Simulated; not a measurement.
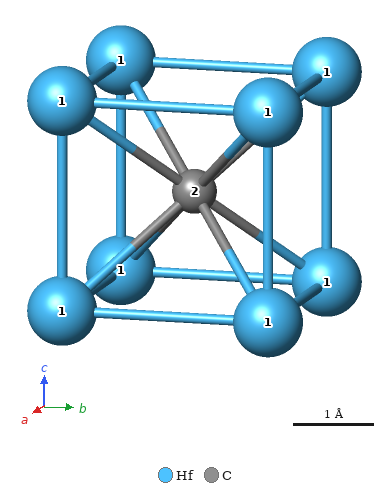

Figure 1. The structure as given in the input (ball-and-stick view of the cell of the calculation, seen slightly off an axis; atoms are numbered from 1 in the order of the input).

## Run report: HfC, single-point calculation

System: HfC (Pm-3m, 2 atoms in the cell).
Method: DFT, PBE, plane waves, PAW, no spin polarisation.

The run did not end well. Figures and captions count atoms from 1; the log counts them from 0 in places.

Input
```yaml
crystal:
  lattice:
    - [2.6934721103, 0.0, 0.0]
    - [0.0, 2.6934721103, 0.0]
    - [0.0, 0.0, 2.6934721103]
  atoms:
    - { symbol: Hf, position: [0.0, 0.0, 0.0] }
    - { symbol: C, position: [0.5, 0.5, 0.5] }
kpoints:
  mp_grid: { grid: [14, 14, 14] }
scf:
  occupations: { method: fermi_dirac, width: 0.08 }
  max_iter: 1
hamiltonian:
  xc: pbe
  pseudopotentials: { kind: paw }
output:
  forces: true
  stress: true
  eigenvalues: true
  populations: true
```

Launch command:
```bash
dft run input.yaml --threads 1 --pin off --max-ram 2048MiB --backend cpu --events-out ev --progress --plain --runs-dir out
```

Output
```
Engine: dft, x86_64-unknown-linux-gnu
Pseudopotentials: kind: paw
Pseudopotential: Hf, paw, valence charge 26, recommended cutoff 420 eV (normal), Hf.paw
Pseudopotential: C, paw, valence charge 4, recommended cutoff 420 eV (normal), C.paw
Functional definition: PBE
  parameter kappa = 0.804
  parameter beta = 0.06672455060314922
  exchange = pbe_x(kappa = kappa, mu = beta*pi^2/3)
  correlation = pbe_c(beta = beta)
Crystal: 2 atoms, lattice volume = 19.541 Å³
Basis set: ecut = 420 eV, 389 PW (Γ), exchange–correlation on 40×40×40 points (8 copies of the dense FFT grid, shifted against one another)
Bands: 19, of which v1, the nominal top of the filled ones, is band 15 counted from 1 (14 counted from 0)
Symmetry: 48 space group operations
Space group: Pm-3m (ITA 221), of the structure as read, at distance tolerance 2.7e-5 Å
k-points: 120 of 2744
Non-local potential: Hf, projectors of the file, l = 0: 3, l = 1: 2, l = 2: 2, l = 3: 3
Non-local potential: C, projectors of the file, l = 0: 2, l = 1: 2, l = 2: 1
PAW form: soft (Blöchl's): semilocal exchange-correlation on the pseudo side does not see the compensation charge
PAW one-centre angular grid: Hf, 590 points (default); XC on 64 Gauss nodes
PAW one-centre angular grid: C, 110 points (default); XC on 64 Gauss nodes
Initial density: superposition of atomic densities (neutral atoms: chi_scale 0, normalization atom), corrected by the library's trained network
Initial wavefunctions: pseudopotential atomic-orbital guess
Functional: x = pbe(κ = 0.804, μ = 0.2195149727645171), c = pbe(β = 0.06672455060314922)
SCF iter   1: F=—  HF=-15970.546325 eV  |F-HF|=—  |Δ(HF+E_count)|=         —  Δρ=7.47e-3  dr2=1.07e-2  ethr=1.77e-3  ⟨swp⟩=6.2  Hψ=24786  notcnv=0
preconditioner: auto → none  [metal: Δε(μ)=0.004 eV  Ē_g=18.682 eV  σ=0.080 eV  W_gap=0.01  n_scr=6 (ndim 8)  ℏωp=44.4 eV  f_vac=0.000  D(μ)=1.76/eV (n_scr^D=18)  sad-step TF]
Error: did not converge after 1 iterations: dr2 = 1.07e-2 (threshold 1.00e-7), under the density mixer `msr1`, which `scf.mixing.algorithm: auto` chose by the deck's other keys (type `scf.mixing.algorithm: msr1` to keep it); raise `scf.max_iter`, which need not help a stalled SCF, or adjust the mixing (`scf.mixing`) or, under a smearing, its width (`scf.occupations.width`, in either direction: another width is another result); this SCF holds its density and magnetisation to the symmetry operations that it keeps, and cannot end on a state that breaks one of them: if the state sought breaks one, re-run with `crystal.symmetry.detect: false`, without `crystal.symmetry.time_reversal: true`, on a non-collinear deck whose state breaks time reversal, with `crystal.symmetry.time_reversal: false` beside it (there exact exchange or a DFT+U term alone can polarise the run; a magnetic state wants starting moments), where the deck allows it (that run may end on another state, and need not converge either); this run sums exchange and correlation on more points than the dense box has (`basis.xc_grid`), where a deck that converges on the dense box may not converge: try another level (where the key is left out runs that use forces, runs that use the stress, dielectric runs by a finite field, finite-displacement phonons, runs of phonons.displacement_patterns under a GGA or a meta-GGA, phonons by method: dfpt, dielectric runs by the response, runs on support functions, runs on PAW files under a meta-GGA or a hybrid on one, runs at kind: all_electron or under a hybrid on a GGA, runs under a text's formulas of a gradient, and runs on PAW files that evaluate rPW86 or Becke's exchange or LYP's correlation can take a finer level, which can go by the root key accuracy; a number is taken as typed), or, where it is served, `1`, the dense box, on which forces and the stress change with where the atoms sit on the grid; a lower level also moves a field's Born charges, by the response (dielectric, § Limitations, in the input reference) or by a finite field; under a meta-GGA, try another mixer (`scf.mixing.algorithm: anderson` or `broyden`); mind that the stability of the state on which such a run converges can go unchecked at the default of `scf.lower_state_search`; see `basis.xc_grid`, Limitations — the other mixer that `auto` picks from is left to try (`scf.mixing.algorithm: broyden`); it can need more iterations, either can converge an SCF that the other leaves open, and the two can end on different states; the input reference at `scf.mixing.algorithm` says more, and from which start to try it
```

Outcome

| quantity | value |
| --- | --- |
| outcome | not converged |
| space group (tolerance 0.01 Å) | Pm-3m (221) |
| hardware | 1 thread of Intel Xeon (Granite Rapids), 64 GiB of memory available, shared host |
| wall time | 0.74 s |
| peak memory | 0.34 GiB |

What went wrong

The input was spoiled on purpose: too few SCF iterations. The cap is below what the field needs. The run did not converge: “did not converge after 1 iterations: dr2 = 1.07e-2 (threshold 1.00e-7), under the density mixer `msr1`, which `scf.mixing.algorithm: auto` chose by the deck's other keys (type `scf.mixing.algorithm: msr1` to keep it) …” Its last values are not results.
